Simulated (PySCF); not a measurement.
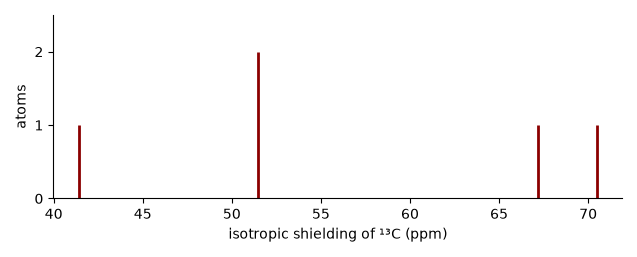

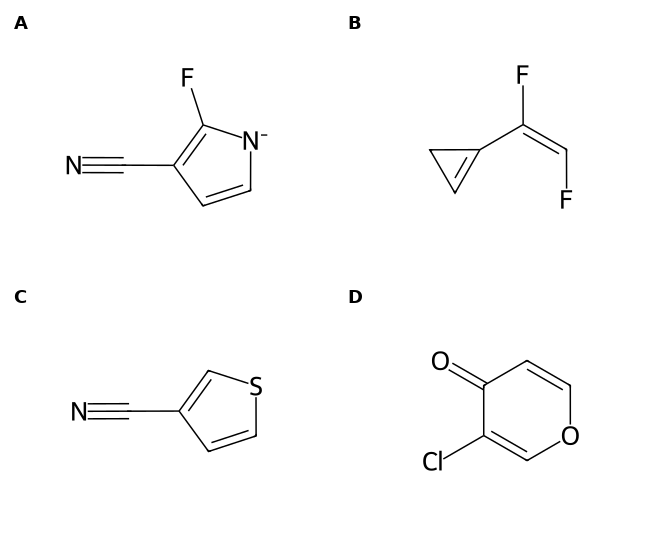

The sticks are computed shieldings of one of the molecules, for one fixed geometry (GFN2-xTB) without averaging over rotations. Low shielding means a high chemical shift. Method: GIAO PBE0/pcSseg-1 NMR shielding, non-relativistic, gas phase (PySCF 2.14.0).

**Match the spectrum to a structure.**

C, `N#Cc1ccsc1`. Its 5 C atoms give lines at 41.4, 51.5 (2 atoms), 67.2, 70.5 ppm.

Time and hardware: 4 timed runs behind this (PBE0/pcSseg-1 NMR shielding; inputs of 10 to 11 atoms) needed 29 to 50 s of wall time each, on one thread (processor not recorded).
